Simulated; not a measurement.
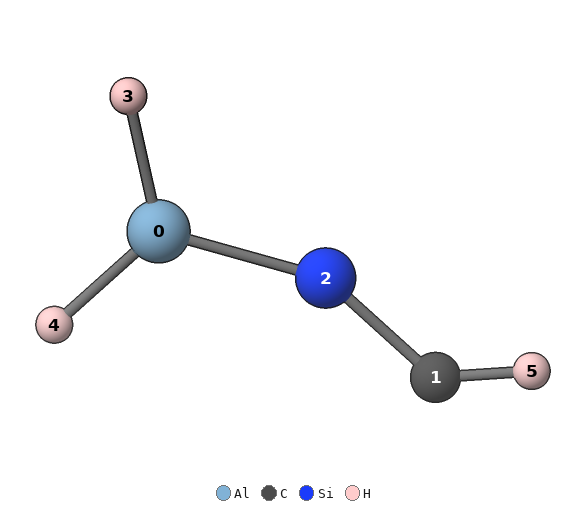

The structure as it stands in the input. Atoms are numbered from 0, in the order of the input.

The calculation was set up as follows.

```yaml
crystal:
  periodic: [false, false, false]
  atoms:
    - {symbol: Al, position_ang: [-0.907633, 0.450551, -0.997791]}
    - {symbol: C, position_ang: [1.416041, -0.283059, 1.443403]}
    - {symbol: Si, position_ang: [0.224153, -0.348891, 0.305730]}
    - {symbol: H, position_ang: [-1.947240, -0.490101, -1.738077]}
    - {symbol: H, position_ang: [-0.808303, 1.998485, -1.322511]}
    - {symbol: H, position_ang: [1.849019, -1.027785, 2.061071]}
basis:
  gaussian: {orbitals: def2-SVP}
hamiltonian: {xc: pbe, dispersion: d4}
relax: {f_tol: 0.03, max_steps: 250}
```

Command:

```sh
dft run in.yaml --threads 2 --pin off --events-out ev --progress --plain --max-ram 4352MiB
```

Result (its end):

```
721 factors; their error is unknown
mean field -15543.43544828 eV, -571.2107170054 hartree, gradient 2.5e-5 eV, S^2 0.000000; 1 other end points of the search recorded, 0 dependent functions left out
the calculation of the forces begins
reference -15543.43548430 eV, -571.2107183291 hartree; 18, 18 occupied and 47, 47 virtual orbitals, 721 factors
Total energy: -15543.56670245 eV, -571.2155405072 hartree
Atom 0 at    -0.379045     0.498976    -0.655405 Å, force     0.004820    -0.008651     0.010606 eV/Å
Atom 1 at     0.605953    -0.352915     0.812204 Å, force    -0.005355     0.005206    -0.008917 eV/Å
Atom 2 at    -0.299162    -1.800924     0.872625 Å, force    -0.005583     0.001137    -0.005962 eV/Å
Atom 3 at    -1.615894    -0.258461    -1.344298 Å, force     0.000328    -0.004670     0.003177 eV/Å
Atom 4 at     0.082005     1.949606    -1.136030 Å, force     0.001213     0.004296    -0.001857 eV/Å
Atom 5 at     1.432180     0.262918     1.202729 Å, force     0.004577     0.002682     0.002954 eV/Å
Dipole moment:     0.107717    -0.020204     0.114245 e Å
```

The run behind this (6 atoms in its input) needed 15 s on 2 threads of Intel Xeon Platinum 8488C. The host was shared, so the time is rough. The program was a development build.
